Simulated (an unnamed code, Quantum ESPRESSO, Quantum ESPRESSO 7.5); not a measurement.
**Band edges of puckered SnTe, 1 layer under strain**

Wanted: deformation of the bands of puckered SnTe, 1 layer, driven from Python.

Calculated with Quantum ESPRESSO 7.5; plane-wave DFT, PBE, GBRV ultrasoft pseudopotentials (geometry by the unnamed code with PAW datasets; geometry under PBE).

## (1) Starting point

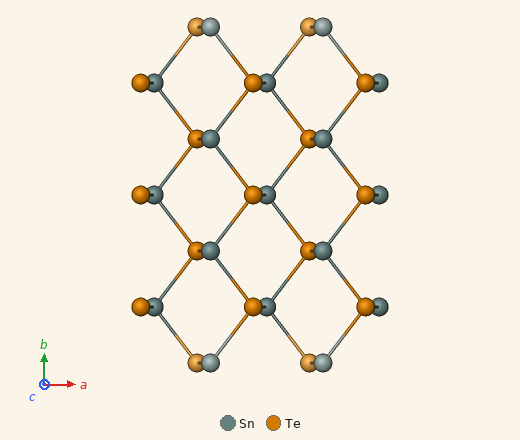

Start, viewed from above; tin teal, tellurium orange. 2×2×1 cells are drawn. Some periodic images of atoms are drawn too.

The cell holds 4 atoms: 2 Sn and 2 Te. Cell: a = 4.570 Å, b = 4.550 Å, c = 17.981 Å, α = 90.0°, β = 90.0°, γ = 90.0°. It derives from SnTe. Vacuum lies along c.

## (2) Relaxation with the unnamed code

The geometry comes first, from a plane-wave PAW code, so that the later runs on this slab share one structure.

File input.yaml:

```yaml
crystal:
  lattice:
    - [4.57, 0.0, 0.0]
    - [0.0, 4.55, 0.0]
    - [0.0, 0.0, 17.9808]
  atoms:
    - { symbol: Sn, position: [0.06, 0.0, 0.4171115857] }
    - { symbol: Te, position: [0.44, 0.5, 0.4226730735] }
    - { symbol: Te, position: [0.94, 0.0, 0.5773269265] }
    - { symbol: Sn, position: [0.56, 0.5, 0.5828884143] }
kpoints:
  mp_grid: { grid: [8, 8, 1] }
hamiltonian:
  xc: pbe
scf:
  occupations: { method: fermi_dirac, width: 0.05 }
  convergence: { dr2_threshold: 1.0e-08 }
efield:
  axis: 3
  dipole_correction: true
  ramp_position: 0.97
  ramp_width: 0.04
relax:
  f_tol: 0.01
  cell: { fix: [c, alpha, beta] }
output:
  write_potential: true
  write_density: true
  volumetric_format: npy
```

Started as:

```console
> dft run input.yaml --threads 4 --pin off --max-ram 8192MiB --backend cpu --events-out ev --progress --plain --runs-dir out
```

Numbers of over 12 decimals in the logs are rounded to 6 here.

Output:

```text
Warning: relax.cell: scf.convergence.dr2_threshold = 1e-8 eV is looser than the 4e-10 eV advised for a relaxation that steers and ends on the stress (1e-10 eV for each atom of the cell: 4). What an SCF threshold leaves in a stress goes as its square root, and in the free energy as the threshold itself, and one threshold admits the most on a small cell: [figures from the program's tests cut] Set scf.convergence.dr2_threshold to 4e-10 eV or tighter. The threshold is an SCF's pass mark: one that does not reach it within its budget of iterations ends unconverged, or closes short of it on a stop that the run arms, and scf.convergence.dr2_threshold's page says what that costs each kind of run
Engine: dft, aarch64-unknown-linux-gnu
Pseudopotentials: kind: paw
Pseudopotential: Sn, paw, valence charge 14, recommended cutoff 420 eV (normal), Sn.paw
Pseudopotential: Te, paw, valence charge 16, recommended cutoff 420 eV (normal), Te.paw
Functional definition: PBE
  parameter kappa = 0.804
  parameter beta = 0.066725
  exchange = pbe_x(kappa = kappa, mu = beta*pi^2/3)
  correlation = pbe_c(beta = beta)
Crystal: 4 atoms, lattice volume = 373.884 Å³
Basis set: ecut = 420 eV, 7325 PW (Γ), exchange–correlation on 64×64×250 points (8 copies of the dense FFT grid, shifted against one another)
Bands: 36, of which v1, the nominal top of the filled ones, is band 30 counted from 1 (29 counted from 0)
Symmetry: 2 space group operations
k-points: 25 of 64 (time reversal used)
Non-local potential: Sn, projectors of the file, l = 0: 2, l = 1: 2, l = 2: 2, l = 3: 2
Non-local potential: Te, projectors of the file, l = 0: 2, l = 1: 2, l = 2: 2, l = 3: 2
PAW form: soft (Blöchl's): semilocal exchange-correlation on the pseudo side does not see the compensation charge
PAW one-centre angular grid: Sn, 590 points (default); XC on 64 Gauss nodes
PAW one-centre angular grid: Te, 590 points (default); XC on 64 Gauss nodes
Initial density: superposition of atomic densities (neutral atoms: chi_scale 0, normalization atom), corrected by the library's trained network
Initial wavefunctions: pseudopotential atomic-orbital guess
Functional: x = pbe(κ = 0.804, μ = 0.219515), c = pbe(β = 0.066725)
SCF iter   1: F=—  HF=-26008.884746 eV  |F-HF|=—  |Δ(HF+E_count)|=         —  Δρ=1.08e-3  dr2=7.65e-3  ethr=1.77e-3  p=-0.000 e·Å  D=-8.35e-5 V/Å  ΔV_dip=0.00 eV  dr2_dipole=1.84e-7  V_vac-E_F(+/−)=4.01/4.01 eV  ⟨swp⟩=9.1  Hψ=4357  notcnv=0
efield: sawtooth ramp at fractional position 0.9700 (set: `efield.ramp_position`, or a place that a band, a saddle search or an elastic batch's reference lends), width 0.0400; the density the first Hamiltonian is built on has a dipole p = -0.000 e·Å; the dipole correction subtracts the counter field D = -8.35e-5 V/Å, which shifts the + side's vacuum level by +0.00 eV against the − side's; the planar-averaged density in the ramp window peaks in size at 4.1e-6 e/Å³
preconditioner: auto → Resta (q_TF=auto, 2.011 Å⁻¹)  ε∞=2.2  [insulator: Δε(μ)=1.132 eV  Ē_g=7.772 eV  σ=0.050 eV  W_gap=1.00  n_scr=58 (ndim 8)  ℏωp=8.6 eV  f_vac=0.612  D(μ)=0.00/eV (n_scr^D=0)  ε∞_Penn≈2.2  vacuum switching on, ρ_ref=4.4e-3 e/Å³]
SCF iter   2: F=—  HF=-26008.884487 eV  |F-HF|=—  |Δ(HF+E_count)|=   2.59e-4  Δρ=5.61e-4  dr2=2.04e-3  ethr=1.27e-5  p=0.000 e·Å  D=3.72e-5 V/Å  ΔV_dip=-0.00 eV  dr2_dipole=4.35e-7  V_vac-E_F(+/−)=3.97/3.97 eV  ⟨swp⟩=2.4  Hψ=1904  notcnv=0  defer=11
SCF iter   3: F=—  HF=-26008.884496 eV  |F-HF|=—  |Δ(HF+E_count)|=   9.56e-6  Δρ=2.44e-4  dr2=3.41e-4  ethr=3.41e-6  p=-0.000 e·Å  D=-1.22e-4 V/Å  ΔV_dip=0.00 eV  dr2_dipole=1.39e-6  V_vac-E_F(+/−)=3.94/3.93 eV  ⟨swp⟩=2.6  Hψ=1371  notcnv=0  defer=11
SCF iter   4: F=—  HF=-26008.884703 eV  |F-HF|=—  |Δ(HF+E_count)|=   2.06e-4  Δρ=8.16e-5  dr2=7.58e-5  ethr=5.69e-7  p=0.001 e·Å  D=3.79e-4 V/Å  ΔV_dip=-0.01 eV  dr2_dipole=1.58e-5  V_vac-E_F(+/−)=3.91/3.92 eV  ⟨swp⟩=2.1  Hψ=1365  notcnv=0  defer=11
SCF iter   5: F=—  HF=-26008.884680 eV  |F-HF|=—  |Δ(HF+E_count)|=   2.31e-5  Δρ=5.63e-5  dr2=1.15e-4  ethr=1.26e-7  p=-0.001 e·Å  D=-6.36e-4 V/Å  ΔV_dip=0.01 eV  dr2_dipole=4.47e-5  V_vac-E_F(+/−)=3.91/3.90 eV  ⟨swp⟩=2.1  Hψ=1349  notcnv=0  defer=11
SCF iter   6: F=—  HF=-26008.884663 eV  |F-HF|=—  |Δ(HF+E_count)|=   1.65e-5  Δρ=2.53e-5  dr2=8.55e-6  ethr=1.26e-7  p=0.000 e·Å  D=1.26e-4 V/Å  ΔV_dip=-0.00 eV  dr2_dipole=1.61e-6  V_vac-E_F(+/−)=3.91/3.91 eV  ⟨swp⟩=2.0  Hψ=972  notcnv=0  defer=11
SCF iter   7: F=—  HF=-26008.884663 eV  |F-HF|=—  |Δ(HF+E_count)|=   1.13e-7  Δρ=5.80e-6  dr2=1.42e-7  ethr=1.43e-8  p=0.000 e·Å  D=8.37e-6 V/Å  ΔV_dip=-0.00 eV  dr2_dipole=3.46e-9  V_vac-E_F(+/−)=3.91/3.91 eV  ⟨swp⟩=2.4  Hψ=1200  notcnv=0  defer=11
SCF iter   8: F=—  HF=-26008.884663 eV  |F-HF|=—  |Δ(HF+E_count)|=   1.55e-7  Δρ=1.78e-6  dr2=1.38e-8  ethr=2.36e-10  p=0.000 e·Å  D=2.52e-6 V/Å  ΔV_dip=-0.00 eV  dr2_dipole=1.07e-10  V_vac-E_F(+/−)=3.91/3.91 eV  ⟨swp⟩=2.0  Hψ=1374  notcnv=0  defer=11
SCF iter   9: F=-26008.884663 eV  HF=-26008.884663 eV  |F-HF|=6.55e-10  |Δ(HF+E_count)|=   1.78e-9  Δρ=5.31e-7  dr2=1.52e-9  ethr=1.67e-11  p=0.000 e·Å  D=1.61e-6 V/Å  ΔV_dip=-0.00 eV  dr2_dipole=7.97e-16  V_vac-E_F(+/−)=3.91/3.91 eV  ⟨swp⟩=8.9  Hψ=5334  notcnv=0
SCF 1 converged in 9 iterations: F = -26008.884663 eV  dr2 = 1.52e-9
  greatest PAW one-centre occupation: 0.998 electrons in one spin orbital (limit 2), on the Te atom at site 2 (counted from 0), in its partial waves of l = 2
relax step   1: F+E_penalty+E_count = -26008.88466309 eV  Δ(F+E_penalty+E_count) = +0.000e0 eV  max|allowed force component| = 1.010e0 eV/Å  Δτ_max = 0.0000 Å  P = +1.291 GPa  Ω = 373.884 Å³  fix = [c, alpha, beta]  reactions: c +0.365 GPa; beta +0.000 GPa/rad  (9 SCF iters, accepted)
Crystal: 4 atoms, lattice volume = 384.410 Å³
Basis set: ecut = 420 eV, 7493 PW (Γ), exchange–correlation on 64×64×250 points (8 copies of the dense FFT grid, shifted against one another)
Initial density: handed on by an earlier stage of this run
Initial wavefunctions: those handed on with the density
iter 1 solved again at ethr=2.31e-4 eV; its pass at ethr=3.10e-3 eV (dr2=1.39e-1 eV) is discarded
SCF iter   1: F=—  HF=-26009.206469 eV  |F-HF|=—  |Δ(HF+E_count)|=         —  Δρ=4.60e-3  dr2=1.40e-1  ethr=2.31e-4  p=-0.000 e·Å  D=-5.02e-6 V/Å  ΔV_dip=0.00 eV  dr2_dipole=4.90e-10  V_vac-E_F(+/−)=3.77/3.77 eV  ⟨swp⟩=1.7  Hψ=5149  notcnv=0
[...]
relax step   4: F+E_penalty+E_count = -26009.22904603 eV  Δ(F+E_penalty+E_count) = -3.209e-2 eV  max|allowed force component| = 8.063e-2 eV/Å  Δτ_max = 0.1926 Å  P = -0.075 GPa  Ω = 377.365 Å³  energy of the carried Pulay correction = -2.165e-4 eV  fix = [c, alpha, beta]  reactions: c -0.036 GPa; beta +0.000 GPa/rad  (9 SCF iters, accepted)
[...]
relax step   5: F+E_penalty+E_count = -26009.23646742 eV  Δ(F+E_penalty+E_count) = -7.421e-3 eV  max|allowed force component| = 2.010e-2 eV/Å  Δτ_max = 0.0697 Å  P = +0.007 GPa  Ω = 377.185 Å³  energy of the carried Pulay correction = -2.054e-4 eV  fix = [c, alpha, beta]  reactions: c -0.003 GPa; beta -0.000 GPa/rad  (8 SCF iters, accepted)
[...]
relax step   6: F+E_penalty+E_count = -26009.23701886 eV  Δ(F+E_penalty+E_count) = -5.514e-4 eV  max|allowed force component| = 2.971e-3 eV/Å  Δτ_max = 0.0132 Å  P = +0.004 GPa  Ω = 376.995 Å³  energy of the carried Pulay correction = -1.936e-4 eV  fix = [c, alpha, beta]  reactions: c +0.003 GPa; beta +0.000 GPa/rad  (8 SCF iters, accepted)
Initial wavefunctions: pseudopotential atomic-orbital guess (no wavefunctions were taken with the density)
iter 1 solved again at ethr=1.29e-6 eV; its pass at ethr=3.10e-3 eV (dr2=7.77e-4 eV) is discarded
SCF iter   1: F=—  HF=-26009.235610 eV  |F-HF|=—  |Δ(HF+E_count)|=         —  Δρ=6.77e-5  dr2=4.52e-7  ethr=1.29e-6  p=0.000 e·Å  D=1.52e-6 V/Å  ΔV_dip=-0.00 eV  dr2_dipole=3.53e-11  V_vac-E_F(+/−)=3.77/3.77 eV  ⟨swp⟩=3.0  Hψ=6399  notcnv=0
efield: sawtooth ramp at fractional position 0.9700 (set: `efield.ramp_position`, or a place that a band, a saddle search or an elastic batch's reference lends), width 0.0400; the density the first Hamiltonian is built on has a dipole p = 0.000 e·Å; the dipole correction subtracts the counter field D = 1.52e-6 V/Å, which shifts the + side's vacuum level by -0.00 eV against the − side's; the planar-averaged density in the ramp window peaks in size at 1.3e-6 e/Å³
eigensolver tolerance schedule: the retry pair's looser diagonalisation over-reported the residual by 1717.25 of it (diagonalisation noise at 2.54 of the residual, at the tolerance the schedule requests for it); recorded, not acted on — ethr = c·dr2/N_el stays at c = 1.0e-1
preconditioner: auto → Resta (q_TF=auto, 2.008 Å⁻¹)  ε∞=2.3  [insulator: Δε(μ)=0.907 eV  Ē_g=7.462 eV  σ=0.050 eV  W_gap=1.00  n_scr=58 (ndim 8)  ℏωp=8.6 eV  f_vac=0.612  D(μ)=0.00/eV (n_scr^D=0)  ε∞_Penn≈2.3  vacuum switching on, ρ_ref=4.0e-3 e/Å³]
SCF iter   2: F=—  HF=-26009.236654 eV  |F-HF|=—  |Δ(HF+E_count)|=   1.04e-3  Δρ=3.40e-5  dr2=1.36e-7  ethr=7.53e-10  p=0.000 e·Å  D=2.56e-7 V/Å  ΔV_dip=-0.00 eV  dr2_dipole=1.02e-10  V_vac-E_F(+/−)=3.77/3.77 eV  ⟨swp⟩=3.0  Hψ=2137  notcnv=0
SCF iter   3: F=—  HF=-26009.237037 eV  |F-HF|=—  |Δ(HF+E_count)|=   3.83e-4  Δρ=1.52e-5  dr2=2.18e-8  ethr=2.27e-10  p=0.000 e·Å  D=2.67e-6 V/Å  ΔV_dip=-0.00 eV  dr2_dipole=3.60e-10  V_vac-E_F(+/−)=3.77/3.77 eV  ⟨swp⟩=3.0  Hψ=1499  notcnv=0
SCF iter   4: F=—  HF=-26009.237194 eV  |F-HF|=—  |Δ(HF+E_count)|=   1.57e-4  Δρ=1.13e-6  dr2=1.61e-8  ethr=1.67e-11  p=-0.000 e·Å  D=-5.17e-6 V/Å  ΔV_dip=0.00 eV  dr2_dipole=5.68e-9  V_vac-E_F(+/−)=3.77/3.77 eV  ⟨swp⟩=13.5  Hψ=6548  notcnv=0
SCF iter   5: F=-26009.237196 eV  HF=-26009.237195 eV  |F-HF|=9.54e-7  |Δ(HF+E_count)|=   9.66e-7  Δρ=6.86e-7  dr2=3.37e-9  ethr=1.67e-11  p=0.000 e·Å  D=3.52e-6 V/Å  ΔV_dip=-0.00 eV  dr2_dipole=8.42e-10  V_vac-E_F(+/−)=3.77/3.77 eV  ⟨swp⟩=7.2  Hψ=5165  notcnv=0
SCF 7 converged in 5 iterations: F = -26009.237196 eV  dr2 = 3.37e-9
relax step   7: F+E_penalty+E_count = -26009.23719605 eV  Δ(F+E_penalty+E_count) = -1.772e-4 eV  max|allowed force component| = 2.947e-3 eV/Å  Δτ_max = 0.0000 Å  P = +0.003 GPa  Ω = 376.995 Å³  fix = [c, alpha, beta]  reactions: c +0.003 GPa; beta +0.000 GPa/rad  stress off target by 1.58e-2 GPa on what of the cell is left free  SCF on the basis re-selected at this cell (its energy is not comparable with the rows above)  (5 SCF iters)
basis re-selected at this cell: Δ(F+E_penalty+E_count) = -1.772e-4 eV, ΔP = -0.001 GPa vs the last step (what re-selecting the basis moved, of the pressure what is left beyond the Pulay correction that the steps carried, after the strain that the cell walked since its last selection, with what the two solves' SCF thresholds leave and, on support functions, any second-order correction that the steps lacked; it is no m [...]
WARN: The input density's exchange-correlation potential varies sharply where the density is thin. Do not read a vacuum level from v_tot or v_xc, or from such a field of the output density. On a cell that repeats whose density bears no net charge and no dipole along the vacuum's axis use v_es (v_loc + v_h of the components); under efield.dipole_correction with no amplitude use v_es + v_field, which holds any external [...]
SCF converged after 5 iterations
Free energy (F): -26009.237196 eV
Harris-Foulkes:  -26009.237195 eV  (|F-HF|=9.54e-7)
Internal energy: -26009.237184 eV  (E = F + TS)
E sigma→0 (E₀):  -26009.237190 eV
Entropy (-TS):   -0.000012 eV (-0.003 meV/atom)
Fermi energy:    0.694213 eV
Dipole field:    D = -0.000025 V/Å  (p = -0.000052 e·Å, saw-weighted, corrected)
Work function:   Φ+ = 3.7700 eV   Φ− = 3.7695 eV
Levels:          The Fermi level and band energies are counted from a zero that moves with the ramp; work functions are not
--- Per-component energies (eV) ---
  E_band       = -1241.147131
  E_kinetic    = 729.680345
  E_local      = -27329.386647  (includes V_loc(G=0)·N_el)
  E_nonlocal   = -686.105931
  E_hartree    = 13952.376424
  E_xc         = -1013.632318
  E_vxc        = -399.307696  (∫ρ·V_xc dr)
  E_paw        = -17591.284765  (= ΣΔE_a)
  E_vpaw       = -1460.786532  (= ΣTr[D̂ρ^β])
  E_aug_tail   = -0.000375  (compensation charges beyond the density's cutoff)
  E_efield     = 0.000000  (sawtooth field / dipole correction)
  E_vefield    = 0.000269  (∫n·V_field dr)
  E_ewald      = 5929.116083
  E_smearing   = -0.000012  (= −TS)
  E_closure    = -0.000000  (closes the sum)
  Σ components = -26009.237196   (vs F -26009.237196, Δ=0.00e0)
--- Forces (eV/Å), atoms counted from 1 ---
  atom   1  Sn    -0.00116616     0.00000000     0.00101178
  atom   2  Te     0.00117044     0.00000000    -0.00292909
  atom   3  Te     0.00115919     0.00000000     0.00294863
  atom   4  Sn    -0.00116456     0.00000000    -0.00102614
  max |Σ_I F_I| component: 5.17e-6 eV/Å
--- Stress (GPa, compression-positive) ---
       -0.010296       0.000000      -0.000007
        0.000000       0.015758       0.000000
       -0.000007       0.000000       0.002723
  P = ⅓ Tr σ = 0.0027 GPa (0.027 kbar)
--- Band table (eV; the first three rows and the last of 25) ---
  k-point 0: bands = [... 26 lower, -2.6140, -1.5270, -1.5045, -0.7176, 1.6703, 3.0759, 3.6817, 3.8673, ... 2 higher]
  k-point 1: bands = [... 26 lower, -2.3952, -1.4732, -1.1287, -0.7540, 1.6312, 3.1497, 3.3172, 3.3370, ... 2 higher]
  k-point 2: bands = [... 26 lower, -1.9613, -1.2403, -0.8843, -0.4721, 1.6229, 2.1054, 2.2539, 3.0723, ... 2 higher]
  k-point 24: bands = [... 26 lower, -3.0247, -3.0247, -1.5718, -1.5718, 2.9357, 2.9357, 3.8823, 3.8823, ... 2 higher]
--- Relaxed structure (6 steps of the walk, 6 accepted, 1 SCFs on fresh bases) ---
  F+E_penalty+E_count = -26009.23719605 eV   max|allowed force component| = 2.947e-3 eV/Å   (the final SCF, on the basis selected at the relaxed cell)
  cell:  # Å, volume = 376.9948 Å³
    - [4.612895, 5.354515866062639e-19, 0]
    - [5.331082536233043e-19, 4.545198, 0]
    - [0, 0, 17.9808]
  atoms:
    - { symbol: Sn, position: [0.018435, 0, 0.425155] }
    - { symbol: Te, position: [0.481564, 0.500000, 0.412328] }
    - { symbol: Te, position: [0.981565, 0, 0.587672] }
    - { symbol: Sn, position: [0.518435, 0.500000, 0.574845] }
```

Elapsed: 41 s, on 4 threads of Arm Neoverse V2, shared host; peak memory 0.85 GiB; 2.6 min of CPU time.

Relaxation path:

| step | energy less that of the first step (eV) | largest force component (eV/Å) | pressure (GPa) | volume (Å³) |
| --- | --- | --- | --- | --- |
| 1 | 0.0000 | 1.0104 | 1.29 | 373.88 |
| 2 | -0.2925 | 0.4050 | -0.42 | 384.41 |
| 3 | -0.3123 | 0.3351 | -0.23 | 379.32 |
| 4 | -0.3444 | 0.0806 | -0.08 | 377.36 |
| 5 | -0.3518 | 0.0201 | 0.01 | 377.19 |
| 6 | -0.3524 | 0.0030 | 0.00 | 376.99 |
| 7* | -0.3525 | 0.0029 | 0.00 | 376.99 |

Relaxation steps marked * repeat the geometry before them on a plane-wave basis chosen anew for their cell, so energy and pressure can jump there.

Forces are held to the 2 operations that the run works with; a distortion that breaks them can't arise in this run.

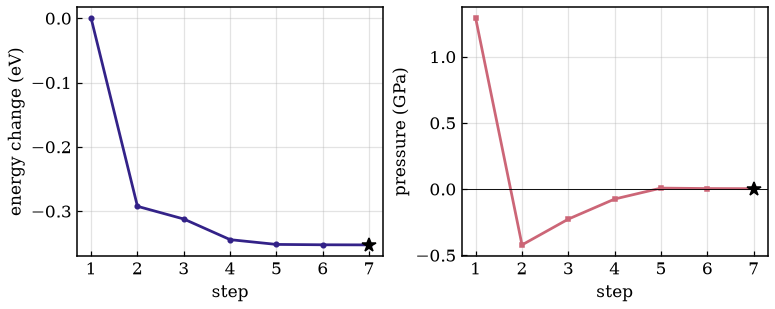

Energy and pressure along the relaxation. Stars mark steps on a basis chosen anew.

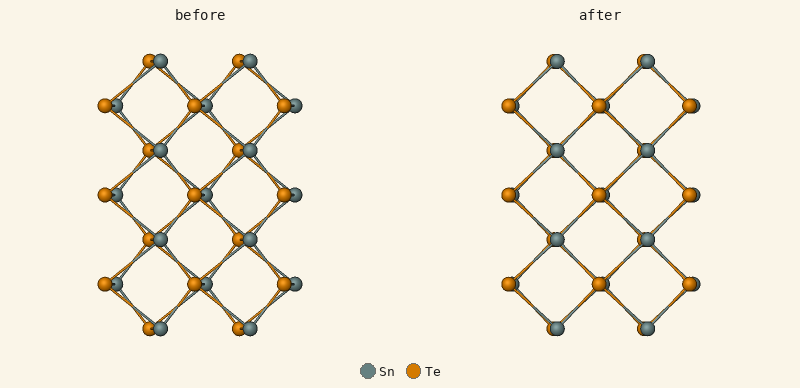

Before and after, at one scale.

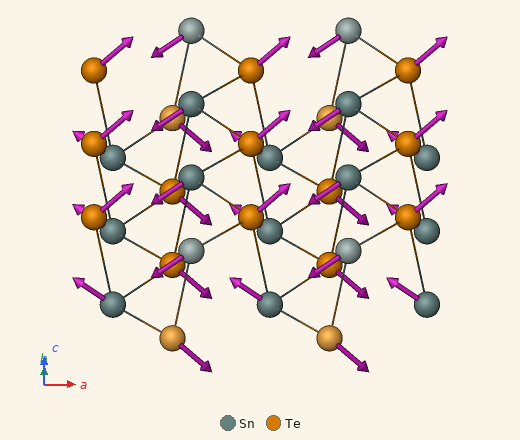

Displacements in the relaxation, exaggerated, measured against the changing cell; the longest in the cell stands for 0.27 Å. 2×2×1 cells are drawn. Some periodic images of atoms are drawn too.

| cell as run | before | after | change |
| --- | --- | --- | --- |
| a (Å) | 4.570 | 4.613 | +0.9 % |
| b (Å) | 4.550 | 4.545 | -0.1 % |

The atoms that moved most (Å, along periodic axes as changes of fractional coordinates times the final cell, across vacuum about the mean position):

| atom | dx | dy | dz | length |
| --- | --- | --- | --- | --- |
| Te3 | 0.192 | 0.000 | 0.186 | 0.267 |
| Te2 | 0.192 | 0.000 | -0.186 | 0.267 |
| Sn4 | -0.192 | 0.000 | -0.145 | 0.240 |
| Sn1 | -0.192 | 0.000 | 0.145 | 0.240 |

Final coordinates:

```xyz
4
Lattice="4.6129 0.0000 0.0000 0.0000 4.5452 0.0000 0.0000 0.0000 17.9808" Properties=species:S:1:pos:R:3
Sn    0.0850    0.0000    7.6446
Te    2.2214    2.2726    7.4140
Te    4.5279    0.0000   10.5668
Sn    2.3915    2.2726   10.3362
```

Numbers from this step:

| Quantity | Value |
| --- | --- |
| free energy | -26009.2372 eV |
| Fermi energy | 0.6942 eV |
| gap by band count | 0.9066 eV |
| symmetry operations | 2 |
| dipole along the normal | -5.19e-5 e·Å |
| vacuum level at the upper face over a Fermi level inside the gap | 3.770 eV |
| vacuum level at the lower face over a Fermi level inside the gap | 3.770 eV |

[end of part 1 of 2]

[Logs are printed without paths, hosts, clocks, repeated set-up lines and the standing remarks that a program may print on its own settings, such as how far it seeks lower states.]

[Hosts, paths, dates, database ids (printed as entryN), source tags and the programs' standing remarks are cut or masked in the printed files.]

[Maps of the electrostatic potential energy from the unnamed code leave out the sawtooth potential of an applied field or a dipole correction, so their vacuum need not be flat; planar profiles and work functions include it.]
